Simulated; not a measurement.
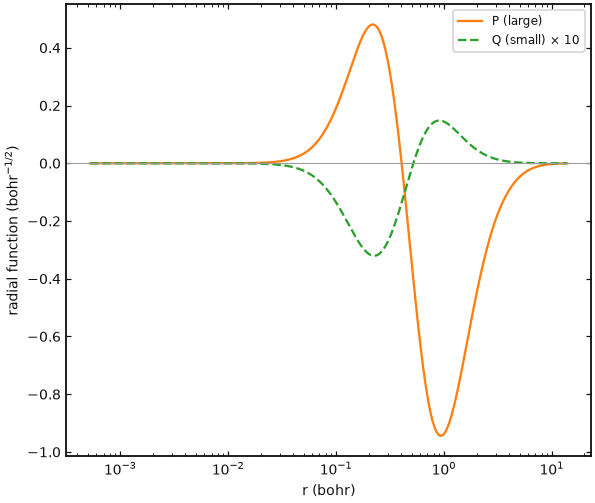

Fig. 1: The large and small radial components of one occupied spinor. It is 5f7/2. The spinor has κ = −4: the large component has l = 3 and 1 radial node (r = 0.404 bohr), the small one has l = 4. The small component carries 0.038 % of the norm; ⟨r⟩ = 1.30 bohr and the eigenvalue is −3.67 eV. The nodes of P give n − l − 1 and its extent picks the shell; Q has as many nodes as P for κ < 0 and one more for κ > 0.

## Atomic calculation for Cm

A free Cm atom in the configuration [Rn] 5f7.5 6d1 7s1.5 (open shells shared over both j by 2j + 1). Computed at this level: Dirac Kohn-Sham, BLYP, spin-unpolarised, spherical densities, point nucleus (the in-house radial solver).

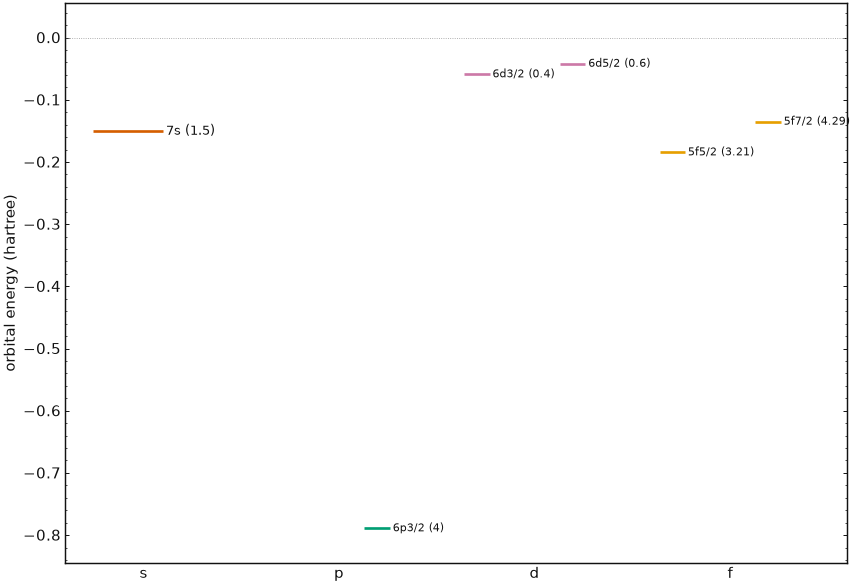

Fig. 2: The outer levels are drawn by angular momentum (occupations in brackets, the lower j at the left of each column). The highest occupied level is 6d5/2 at −0.0420 hartree. The highest 5 occupied levels, from the top down, are 6d5/2 (−0.0420 hartree), 6d3/2 (−0.0590 hartree), 5f7/2 (−0.135 hartree), 7s (−0.150 hartree), 5f5/2 (−0.184 hartree). Spin-orbit splittings: 6d 0.0170 hartree, 5f 0.0494 hartree.

These pictures come from the run below.

The input:
```
Z 96
configuration [Rn] 5f7.5 6d1 7s1.5
relativity Dirac
functional b88,lyp
spin unpolarised
j_filling average
nucleus point
c 137.035999084
```

Energies in input and log are in hartree, lengths in bohr.

The program's output:
```
1s1/2   1   2.0000       -4727.81308651
2s1/2   1   2.0000        -897.47714265
2p1/2   1   2.0000        -866.22932705
2p3/2   1   4.0000        -691.82551456
3s1/2   1   2.0000        -229.62171194
3p1/2   1   2.0000        -215.48431133
3p3/2   1   4.0000        -174.84396003
3d3/2   1   4.0000        -152.97269992
3d5/2   1   6.0000        -144.94274614
4s1/2   1   2.0000         -59.95865067
4p1/2   1   2.0000         -53.52309694
4p3/2   1   4.0000         -42.69958109
4d3/2   1   4.0000         -32.61471194
4d5/2   1   6.0000         -30.65665555
4f5/2   1   6.0000         -17.37609981
4f7/2   1   8.0000         -16.84746203
5s1/2   1   2.0000         -13.57709482
5p1/2   1   2.0000         -11.00124953
5p3/2   1   4.0000          -8.30346209
5d3/2   1   4.0000          -4.55824517
5d5/2   1   6.0000          -4.15649178
5f5/2   1   3.2143          -0.18439165
5f7/2   1   4.2857          -0.13500701
6s1/2   1   2.0000          -1.96785413
6p1/2   1   2.0000          -1.21431986
6p3/2   1   4.0000          -0.78896752
6d3/2   1   0.4000          -0.05896629
6d5/2   1   0.6000          -0.04197000
7s1/2   1   1.5000          -0.14989767
Etot -31367.79148435373
Ekin 39507.71022808561
Encl -81973.32563331131
Eh 11617.904065783892
Exc -520.0801449119232
err 2.6249149386876724e-09
it 15
```

Orbitals:

| orbital | occupation | energy (eV) | ⟨r⟩ (bohr) | outer maximum (bohr) |
| --- | --- | --- | --- | --- |
| 1s | 2 | −128650.3 | 0.01278 | 0.00748 |
| 2s | 2 | −24421.6 | 0.05281 | 0.0454 |
| 2p1/2 | 2 | −23571.3 | 0.04253 | 0.0320 |
| 2p3/2 | 4 | −18825.5 | 0.05333 | 0.0415 |
| 3s | 2 | −6248.3 | 0.1378 | 0.128 |
| 3p1/2 | 2 | −5863.6 | 0.1292 | 0.119 |
| 3p3/2 | 4 | −4757.7 | 0.1486 | 0.137 |
| 3d3/2 | 4 | −4162.6 | 0.1278 | 0.105 |
| 3d5/2 | 6 | −3944.1 | 0.1334 | 0.110 |
| 4s | 2 | −1631.6 | 0.2984 | 0.285 |
| 4p1/2 | 2 | −1456.4 | 0.2961 | 0.281 |
| 4p3/2 | 4 | −1161.9 | 0.3337 | 0.317 |
| 4d3/2 | 4 | −887.492 | 0.3287 | 0.304 |
| 4d5/2 | 6 | −834.210 | 0.3397 | 0.314 |
| 4f5/2 | 6 | −472.828 | 0.3250 | 0.264 |
| 4f7/2 | 8 | −458.443 | 0.3304 | 0.269 |
| 5s | 2 | −369.452 | 0.6134 | 0.586 |
| 5p1/2 | 2 | −299.359 | 0.6351 | 0.600 |
| 5p3/2 | 4 | −225.949 | 0.7150 | 0.673 |
| 5d3/2 | 4 | −124.036 | 0.7903 | 0.719 |
| 5d5/2 | 6 | −113.104 | 0.8181 | 0.742 |
| 6s | 2 | −53.548 | 1.353 | 1.24 |
| 6p1/2 | 2 | −33.043 | 1.515 | 1.34 |
| 6p3/2 | 4 | −21.469 | 1.783 | 1.55 |
| 5f5/2 | 3.214 | −5.018 | 1.249 | 0.914 |
| 7s | 1.5 | −4.079 | 3.949 | 3.31 |
| 5f7/2 | 4.286 | −3.674 | 1.300 | 0.933 |
| 6d3/2 | 0.4 | −1.605 | 3.343 | 2.27 |
| 6d5/2 | 0.6 | −1.142 | 3.736 | 2.46 |

Slater integrals of the outer shells (hartree):

```
       integral   value
F0(6d5/2,6d5/2)  0.2477
F2(6d5/2,6d5/2)  0.1191
F4(6d5/2,6d5/2)  0.0756
F0(6d5/2,6d3/2)  0.2608
F2(6d5/2,6d3/2)  0.1258
F4(6d5/2,6d3/2)  0.0800
G0(6d5/2,6d3/2)  0.2584
G2(6d5/2,6d3/2)  0.1254
G4(6d5/2,6d3/2)  0.0799
F0(6d5/2,5f7/2)  0.3301
F2(6d5/2,5f7/2)  0.0889
F4(6d5/2,5f7/2)  0.0447
G1(6d5/2,5f7/2)  0.0540
G3(6d5/2,5f7/2)  0.0376
G5(6d5/2,5f7/2)  0.0275
F0(6d5/2,7s1/2)  0.2353
G2(6d5/2,7s1/2)  0.1025
F0(6d3/2,6d3/2)  0.2757
F2(6d3/2,6d3/2)  0.1347
F4(6d3/2,6d3/2)  0.0861
```

Summary:

| quantity | value |
| --- | --- |
| outcome | converged |
| total energy | −31367.7915 hartree |
| kinetic energy | 39507.7102 hartree |
| electron–nucleus energy | −81973.3256 hartree |
| Hartree energy | 11617.9041 hartree |
| exchange–correlation energy | −520.080145 hartree |
| radius at density 0.001 e/bohr³ | 5.15 bohr |
| SCF iterations | 15 |
| hardware | 1 CPU thread, shared host |

The run behind this took 0.31 s of wall time on one thread (processor not recorded).
